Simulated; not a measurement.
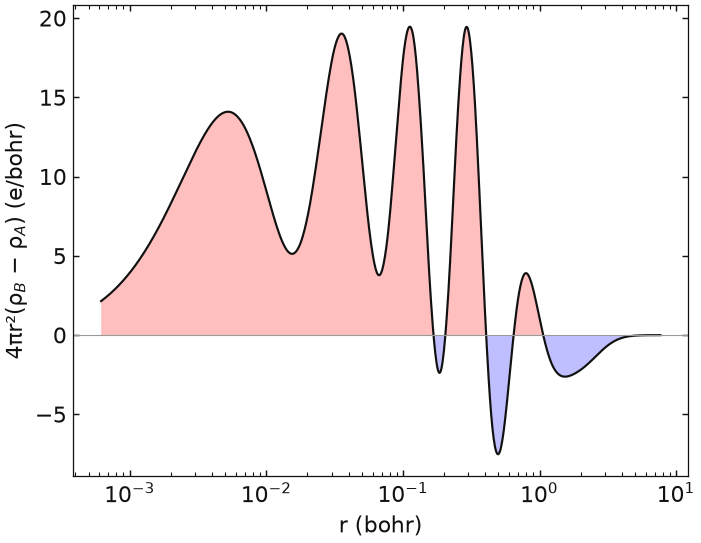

Two nuclei with the same 80 electrons, [Xe] 4f14 5d10 6s2, were computed: Rn⁶⁺; Tl⁺. Theory: scalar-relativistic Kohn-Sham, LDA (Slater exchange, Perdew-Wang correlation), spin-polarised, spherical densities, finite nucleus (computed with the in-house radial solver).

The plot shows the radial density of run B less that of run A; on the logarithmic r axis, areas aren't charges.

Question: Assign A and B and describe the change of the density.

Answer: A is Tl⁺; B is Rn⁶⁺. B holds 5.2 electrons more than A where the difference is positive (most at r = 0.11 bohr) and 5.2 electrons fewer where it is negative (most at r = 0.50 bohr), with no net change. The larger nuclear charge draws every shell in.

Time and hardware: of two timed runs behind this, the shorter took 3.1 s of wall time and the longer 3.5 s, on one thread (processor not recorded).
